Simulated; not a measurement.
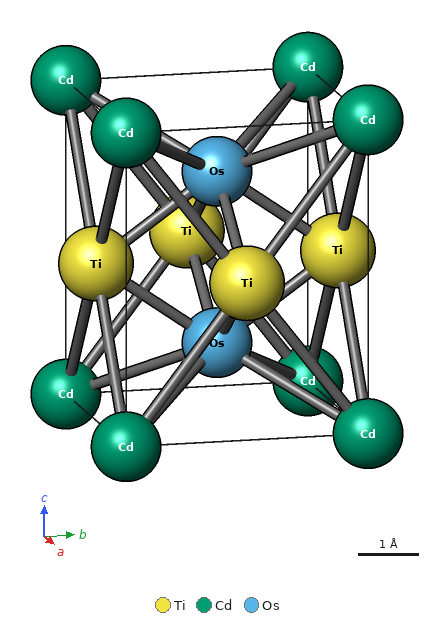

**Figure 1.** The structure as given in the input (ball-and-stick view of the cell of the calculation, seen slightly off an axis). An atom can appear more than once, as a periodic image.

Band-structure calculation, with input and output: Ti2CdOs2

- system: Ti2CdOs2 (P4/mmm, 5 atoms in the cell)
- method: DFT PBE, scalar-relativistic, plane waves, PAW, no spin polarisation

The structure was made by a generator, so it may or may not be a known phase.

Output
```
scf.n_extra_bands = 12 over 38 filled bands (N_el = 76.0): the run solves 50 bands
Engine: dft, x86_64-unknown-linux-gnu
Pseudopotentials: kind: paw
Pseudopotential: Ti, paw, valence charge 12, recommended cutoff 420 eV (normal), Ti.paw
Pseudopotential: Cd, paw, valence charge 20, recommended cutoff 420 eV (normal), Cd.paw
Pseudopotential: Os, paw, valence charge 16, recommended cutoff 420 eV (normal), Os.paw
Functional definition: PBE
  parameter kappa = 0.804
  parameter beta = 0.06672455060314922
  exchange = pbe_x(kappa = kappa, mu = beta*pi^2/3)
  correlation = pbe_c(beta = beta)
Crystal: 5 atoms, lattice volume = 93.855 Å³
Basis set: ecut = 420 eV, 1817 PW (Γ), exchange–correlation on 60×60×72 points (8 copies of the dense FFT grid, shifted against one another)
Bands: 50, of which v1, the nominal top of the filled ones, is band 38 counted from 1 (37 counted from 0)
Symmetry: 16 space group operations
Space group: P4/mmm (ITA 123), of the structure as read, at distance tolerance 4.5e-5 Å
k-points: 105 of 800
Non-local potential: Ti, projectors of the file, l = 0: 3, l = 1: 2, l = 2: 3, l = 3: 1
Non-local potential: Cd, projectors of the file, l = 0: 3, l = 1: 2, l = 2: 2, l = 3: 1
Non-local potential: Os, projectors of the file, l = 0: 3, l = 1: 2, l = 2: 2, l = 3: 1
PAW form: soft (Blöchl's): semilocal exchange-correlation on the pseudo side does not see the compensation charge
PAW one-centre angular grid: Ti, 590 points (default); XC on 64 Gauss nodes
PAW one-centre angular grid: Cd, 590 points (default); XC on 64 Gauss nodes
PAW one-centre angular grid: Os, 590 points (default); XC on 64 Gauss nodes
Initial density: superposition of atomic densities (neutral atoms: chi_scale 0, normalization atom), corrected by the library's trained network
Initial wavefunctions: pseudopotential atomic-orbital guess
Functional: x = pbe(κ = 0.804, μ = 0.2195149727645171), c = pbe(β = 0.06672455060314922)
SCF iter   1: F=—  HF=-36021.966879 eV  |F-HF|=—  |Δ(HF+E_count)|=         —  Δρ=5.29e-3  dr2=4.18e-2  ethr=1.77e-3  ⟨swp⟩=5.4  Hψ=16313  notcnv=0  defer=27
preconditioner: auto → Kerker (q_TF=auto, 2.634 Å⁻¹)  [metal: Δε(μ)=0.002 eV  Ē_g=6.499 eV  σ=0.100 eV  W_gap=0.01  n_scr=28 (ndim 8)  ℏωp=23.0 eV  f_vac=0.000  D(μ)=3.63/eV (n_scr^D=28)]
SCF iter   2: F=—  HF=-36021.965276 eV  |F-HF|=—  |Δ(HF+E_count)|=   1.60e-3  Δρ=3.13e-3  dr2=1.82e-2  ethr=5.50e-5  ⟨swp⟩=1.7  Hψ=6343  notcnv=0  defer=29
SCF iter   3: F=—  HF=-36021.962833 eV  |F-HF|=—  |Δ(HF+E_count)|=   2.44e-3  Δρ=5.00e-4  dr2=4.59e-4  ethr=2.39e-5  ⟨swp⟩=2.0  Hψ=6206  notcnv=0  defer=29
SCF iter   4: F=—  HF=-36021.962743 eV  |F-HF|=—  |Δ(HF+E_count)|=   9.03e-5  Δρ=1.85e-4  dr2=7.61e-5  ethr=6.04e-7  ⟨swp⟩=2.0  Hψ=6058  notcnv=0  defer=29
SCF iter   5: F=—  HF=-36021.962730 eV  |F-HF|=—  |Δ(HF+E_count)|=   1.28e-5  Δρ=5.84e-5  dr2=4.43e-6  ethr=1.00e-7  ⟨swp⟩=2.0  Hψ=6254  notcnv=0  defer=29
SCF iter   6: F=—  HF=-36021.962730 eV  |F-HF|=—  |Δ(HF+E_count)|=   1.75e-7  Δρ=2.80e-5  dr2=5.48e-7  ethr=5.83e-9  ⟨swp⟩=2.0  Hψ=8522  notcnv=0  defer=29
SCF iter   7: F=-36021.962730 eV  HF=-36021.962730 eV  |F-HF|=1.11e-8  |Δ(HF+E_count)|=   1.30e-8  Δρ=8.23e-6  dr2=5.47e-8  ethr=1.32e-10  ⟨swp⟩=11.5  Hψ=30205  notcnv=0
SCF 1 converged in 7 iterations: F = -36021.962730 eV  dr2 = 5.47e-8
  greatest PAW one-centre occupation: 1.000 electrons in one spin orbital (limit 2), on the Cd atom at site 2 (counted from 0), in its partial waves of l = 0
```

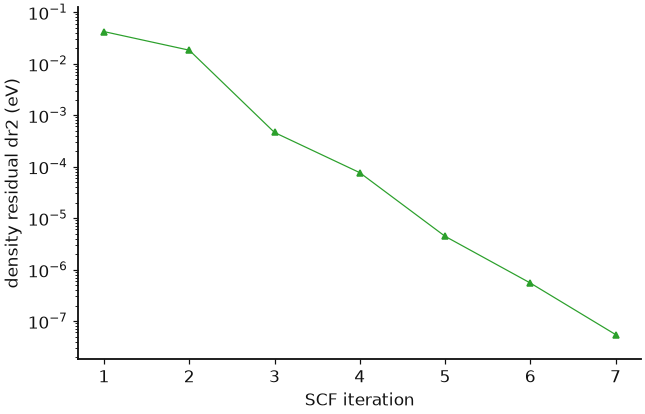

**Figure 2.** Convergence of the self-consistent field: density residual dr2 against the SCF iteration. The residual falls at every step.

```
NSCF: frozen V_eff on 129 k-points
NSCF: frozen V_eff on 168 k-points
SCF converged after 7 iterations
Free energy (F): -36021.962730 eV
Harris-Foulkes:  -36021.962730 eV  (|F-HF|=1.11e-8)
Internal energy: -36021.944620 eV  (E = F + TS)
E sigma→0 (E₀):  -36021.953675 eV
Entropy (-TS):   -0.018110 eV (-3.622 meV/atom)
Fermi energy:    15.187281 eV
--- Per-component energies (eV) ---
  E_band       = -1073.832666
  E_kinetic    = 2176.191876
  E_local      = -7230.824541  (includes V_loc(G=0)·N_el)
  E_nonlocal   = 46.767120
  E_hartree    = 3133.449686
  E_xc         = -903.965175
  E_vxc        = -1032.002072  (∫ρ·V_xc dr)
  E_paw        = -24202.027832  (= ΣΔE_a)
  E_vpaw       = -1300.875172  (= ΣTr[D̂ρ^β])
  E_aug_tail   = 0.000126  (compensation charges beyond the density's cutoff)
  E_ewald      = -9041.535879
  E_smearing   = -0.018110  (= −TS)
  E_closure    = 0.000000  (closes the sum)
  Σ components = -36021.962730   (vs F -36021.962730, Δ=0.00e0)
--- Forces (eV/Å), atoms counted from 1 ---
  atom   1  Ti     0.00000000    -0.00000000     0.00000000
  atom   2  Ti     0.00000000     0.00000000     0.00000000
  atom   3  Cd     0.00000000     0.00000000     0.00000000
  atom   4  Os     0.00000000     0.00000000    -0.00764724
  atom   5  Os     0.00000000     0.00000000     0.00764724
  max |Σ_I F_I| component: 3.16e-29 eV/Å
--- Stress (GPa, compression-positive) ---
       -0.013145       0.000000       0.000000
        0.000000      -0.013145       0.000000
        0.000000       0.000000      -0.039601
  P = ⅓ Tr σ = -0.0220 GPa (-0.220 kbar)
--- Band table (eV; the first three rows and the last of 105) ---
  k-point 0: bands = ["-86.9656", "-70.0631", "-69.9958", "-48.0213", "-48.0213", "-48.0113", "-41.5437", "-41.4717", "-30.0837", "-29.5217", "-29.5217", "-29.4170", "-29.4170", "-29.2254", "-17.9353", "-17.9353", "-17.8071", "-17.7496", "-17.6420", "-17.6420", "7.0119", "7.0492", "7.0811", "7.1473", "7.1473", "7.6989", "9.9718", "12.2501", "12.2501", "12.3969", "12.4582", "12.5352", "13.7369", "13.7369", "13.7866", "14.0781", "14.6665", "14.6681", "16.6836", "16.7546", "16.7546", "17.3393", "17.3393", "17.5164", "18.4512", "18.6361", "18.7363", "18.8649", "18.8649", "19.6859"]
  k-point 1: bands = ["-86.9656", "-70.0624", "-69.9966", "-48.0213", "-48.0213", "-48.0113", "-41.5437", "-41.4717", "-30.0689", "-29.5191", "-29.5191", "-29.4197", "-29.4197", "-29.2418", "-17.9352", "-17.9352", "-17.8073", "-17.7497", "-17.6420", "-17.6420", "7.0150", "7.0566", "7.0822", "7.1490", "7.1490", "7.8190", "10.0776", "12.1064", "12.2735", "12.2735", "12.4415", "12.5473", "13.7763", "13.7763", "13.8917", "13.9997", "14.5496", "14.6073", "16.4425", "16.4425", "16.7389", "17.4293", "17.4293", "17.5193", "18.5363", "18.6585", "18.7363", "19.0734", "19.0734", "19.6957"]
  k-point 2: bands = ["-86.9656", "-70.0604", "-69.9986", "-48.0213", "-48.0213", "-48.0113", "-41.5436", "-41.4716", "-30.0307", "-29.5122", "-29.5122", "-29.4268", "-29.4268", "-29.2839", "-17.9351", "-17.9351", "-17.8078", "-17.7497", "-17.6418", "-17.6418", "7.0224", "7.0722", "7.0848", "7.1532", "7.1532", "8.1663", "10.3232", "11.4663", "12.3286", "12.3286", "12.5703", "12.5784", "13.7915", "13.9028", "13.9028", "13.9237", "14.1842", "14.4724", "15.9044", "15.9044", "16.8625", "17.4117", "17.4117", "17.5260", "18.6329", "18.7110", "18.7363", "19.6478", "19.6478", "19.7254"]
  k-point 104: bands = ["-86.9656", "-70.0573", "-70.0015", "-48.0216", "-48.0216", "-48.0112", "-41.5090", "-41.5090", "-29.9653", "-29.5079", "-29.5079", "-29.4249", "-29.4249", "-29.3733", "-18.0164", "-17.9075", "-17.7615", "-17.7615", "-17.6810", "-17.5827", "6.9213", "7.0810", "7.0810", "7.1939", "7.2809", "10.7587", "11.9109", "11.9109", "12.2791", "12.2791", "12.3425", "12.5920", "12.9424", "13.0857", "13.2051", "14.8703", "14.9358", "15.7939", "15.7939", "15.9551", "15.9551", "16.1021", "16.1021", "17.1913", "17.5134", "17.5295", "17.6704", "18.6370", "18.7970", "18.7970"]
--- Löwdin populations: 5 sites ---
  site symbol       q [e]
     0     Ti     11.8015
     1     Ti     11.8015
     2     Cd     19.0845
     3     Os     16.3068
     4     Os     16.3068
  spilling = 0.009195 (of n_electrons = 76.000000)
--- Bader charges: 5 sites ---
  site symbol  charge [e]  shift [e]
     0     Ti      1.1238     0.0003
     1     Ti      1.1238     0.0003
     2     Cd      0.3032     0.0000
     3     Os     -1.2754     0.0003
     4     Os     -1.2754     0.0003
  estimated error of the sums over rays = 5.2e-4 e
```

File bader_charges.tsv
```
# site	symbol	x_ang	y_ang	z_ang	partial_charge_e	electrons	volume_ang3	relative_density_drop	shared_charge_e	partial_wave_shift_e
# quadrature_error_electrons = 5.2e-4
0	Ti	0.0000	2.0877	2.6916	1.12380	20.87620	12.27	-	1.12380	0.00030
1	Ti	2.0877	0.0000	2.6916	1.12380	20.87620	12.27	-	1.12380	0.00030
2	Cd	0.0000	0.0000	0.0000	0.30324	47.69676	20.37	-	0.30324	0.00000
3	Os	2.0877	2.0877	1.2217	-1.27541	77.27541	24.47	-	-1.27541	0.00030
4	Os	2.0877	2.0877	4.1615	-1.27543	77.27543	24.47	-	-1.27543	0.00030
```

File populations.tsv
```
# site	symbol	l	j	q
# orbitals = lowdin
# n_electrons = 76.000000
# spilling = 0.009195
0	Ti	0_3S	-	1.934698
0	Ti	0_4S	-	0.926850
0	Ti	1_3P	-	5.992732
0	Ti	2_3D	-	2.947268
1	Ti	0_3S	-	1.934698
1	Ti	0_4S	-	0.926850
1	Ti	1_3P	-	5.992732
1	Ti	2_3D	-	2.947268
2	Cd	0_4S	-	1.996759
2	Cd	0_5S	-	1.122626
2	Cd	1_4P	-	5.998935
2	Cd	2_4D	-	9.966229
3	Os	0_5S	-	1.981549
3	Os	0_6S	-	1.150220
3	Os	1_5P	-	5.983392
3	Os	2_5D	-	7.191595
4	Os	0_5S	-	1.981549
4	Os	0_6S	-	1.150220
4	Os	1_5P	-	5.983392
4	Os	2_5D	-	7.191595
```

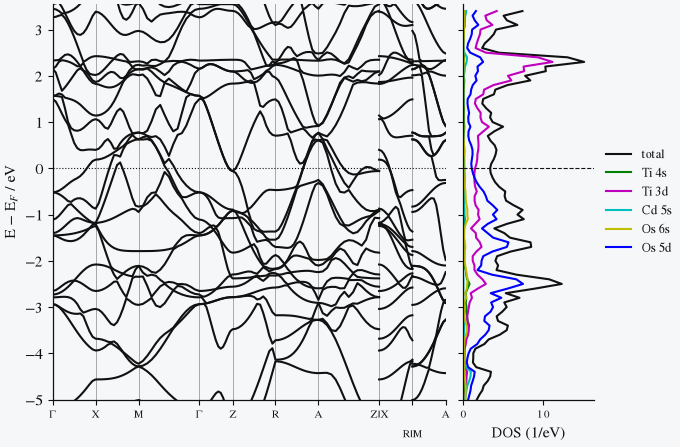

**Figure 3.** Band structure along Γ–X–M–Γ–Z–R–A–Z|X–R|M–A and density of states (projected on Löwdin-orthogonalised atomic shells), with energies from the Fermi level. Bands cross the Fermi level: a metal at this level of theory.

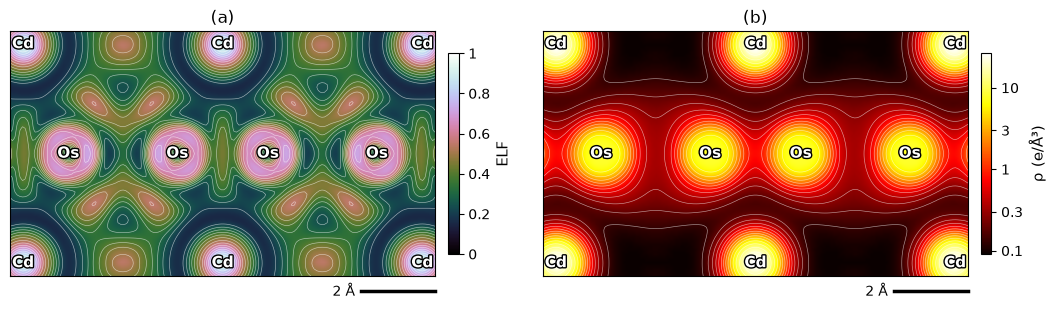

**Figure 4.** (a) ELF; (b) valence charge density (pseudo) on the (110) plane of the conventional cell. The section cuts through Cd and Os sites. Os–Os (2.44 Å): ρ is about 0.77 e/Å³ halfway; the ELF is about 0.45 at the midpoint (no localised pair between them). Cd–Os (3.20 Å): the density is about 0.17 e/Å³ at the midpoint; the ELF is about 0.20 at the midpoint; no shared electron pair. Away from the nuclei the density in this plane falls to 0.09 e/Å³ at its lowest. The ELF has a maximum of about 0.55 in the space between the atoms. The strong features right at Cd and Os lie inside the PAW spheres (semicore, d or f shells) and say nothing about bonding. Core electrons are frozen (PAW), so the fields are smoothed inside the atomic spheres.

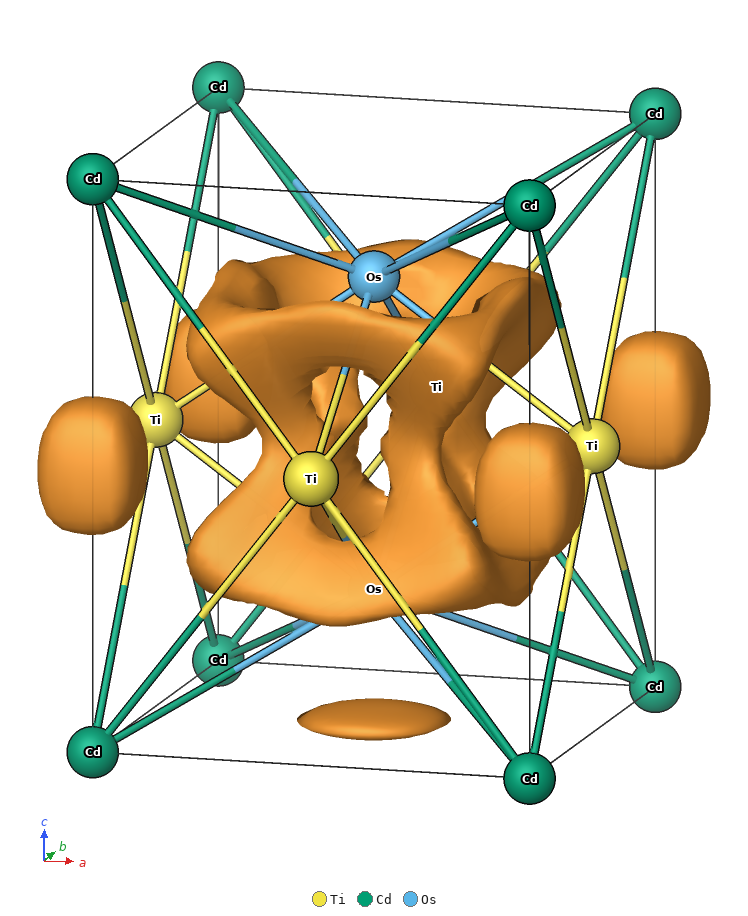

**Figure 5.** Isosurface of the ELF at 0.4 (orange), seen slightly off an axis. Core shells and regions of very low density are left out. Sticks mark near contacts. The outline is the cell set on symmetry axes. Values along the shortest contacts: Os–Os (2.44 Å): the ELF is about 0.45 at the midpoint; no shared electron pair. Ti–Os (2.55 Å): the ELF is about 0.40 at the midpoint (no shared electron pair).

The run was set up as follows.

The input
```yaml
crystal:
  lattice:
    - [4.1754945496, 0.0, 0.0]
    - [0.0, 4.1754945496, 0.0]
    - [0.0, 0.0, 5.3832040934]
  atoms:
    - { symbol: Ti, position: [0.0, 0.5, 0.5] }
    - { symbol: Ti, position: [0.5, 0.0, 0.5] }
    - { symbol: Cd, position: [0.0, 0.0, 0.0] }
    - { symbol: Os, position: [0.5, 0.5, 0.2269424855] }
    - { symbol: Os, position: [0.5, 0.5, 0.7730575145] }
basis:
  ecutwfc: 420
kpoints:
  mp_grid: { grid: [10, 10, 8] }
  band_path:
    path:
      - [[0.0, 0.0, 0.0], [0.0, 0.5, 0.0], [0.5, 0.5, 0.0], [0.0, 0.0, 0.0], [0.0, 0.0, 0.5], [0.0, 0.5, 0.5], [0.5, 0.5, 0.5], [0.0, 0.0, 0.5]]
      - [[0.0, 0.5, 0.0], [0.0, 0.5, 0.5]]
      - [[0.5, 0.5, 0.0], [0.5, 0.5, 0.5]]
    npoints: 14
hamiltonian:
  xc: pbe
scf:
  occupations: { method: gaussian, width: 0.1 }
  n_extra_bands: 12
output:
  forces: true
  stress: true
  eigenvalues: true
  populations: true
  dos: { projected: true, de: 0.02, nscf_kmesh: { grid: [12, 12, 10] } }
  bader: true
  write_density: true
  write_potential: true
  elf: true
  volumetric_format: npy
```

Run as:
```bash
dft run input.yaml --threads 1 --pin off --max-ram 2560MiB --backend cpu --events-out ev --progress --plain --runs-dir out
```

Results in brief

- outcome: converged
- space group (tolerance 0.01 Å): P4/mmm (123)
- electrons treated: 76
- free energy: −36021.9627 eV
- Fermi energy: 15.187 eV
- gap on the k-point mesh: none (metallic)
- pressure: −0.02 GPa
- largest force (length of the vector): 0.008 eV/Å
- hardware: 1 thread of Intel Xeon (Sapphire Rapids), 16 GiB of memory available, shared host
- wall time: 83 s
- peak memory: 0.8 GiB

Spin–orbit coupling is left out, which matters for Os.
